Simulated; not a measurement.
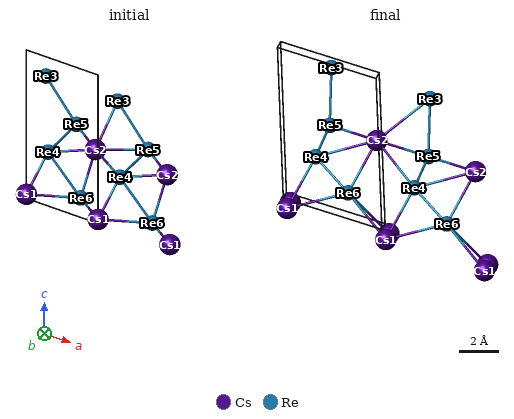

The structure of solid CsRe$_{2}$ (built on the fluorite_225 type) (coarse preliminary run) before (left) and after (right) a relaxation, at one scale.

The picture is a ball-and-stick view of the cell of the calculation, reduced to other axes, repeated 2 × 1 × 1 with one cell outlined, seen along the b axis. Lengths and directions refer to the drawn axes.

Level of theory: DFT PBE, scalar-relativistic, plane waves, PAW. (plane-wave cutoff 420 eV; k-point mesh 6 × 6 × 6; occupations gaussian; smearing width 0.1 eV; no spin polarisation; cell and atoms relaxed; force threshold 0.015 eV/Å; at most 120 steps)

Describe what moved and what it gained.

Answer. The run was cut off at its time limit before the relaxation converged, so the last structure is only a point on the way. The atom that moves furthest relative to the cell is Re3 (1.26 Å along [3 1 1]). Largest moves by element: Re 1.26 Å, Cs 0.78 Å. Cell: a 4.436 → 5.558 Å (+25.3 %), b 4.457 → 3.525 Å (−20.9 %), c 7.643 → 7.777 Å (+1.8 %), α 91.5° → 82.5°, β 106.2° → 109.6°, γ 118.2° → 105.7°. Volume +9.9 %. Among the contacts that change: Cs1–Cs2 4.623 → 3.254 Å, Cs1–Cs2 (another image) 4.617 → 3.415 Å, Cs1–Cs1 4.457 → 3.525 Å, Cs1–Re6 2.616 → 3.491 Å. The space group stays P1 (No. 1). The energy falls by 1572 meV per atom in 11 geometry steps. The largest force component goes from 1.8 to 0.5 eV/Å. The pressure goes from 1.80 to −0.60 GPa.

Cost: the PBE cell relaxation behind this (6 atoms in its input) was stopped at its time limit after 10 min of wall time on one thread of Intel Xeon Platinum 8488C (Sapphire Rapids), with a peak memory of 0.75 GiB. Launch command: `dft run input.yaml --threads 1 --pin off --max-ram 2560MiB --backend cpu --events-out ev --progress --plain --runs-dir out`. The host was shared with other jobs. The program was a development build.
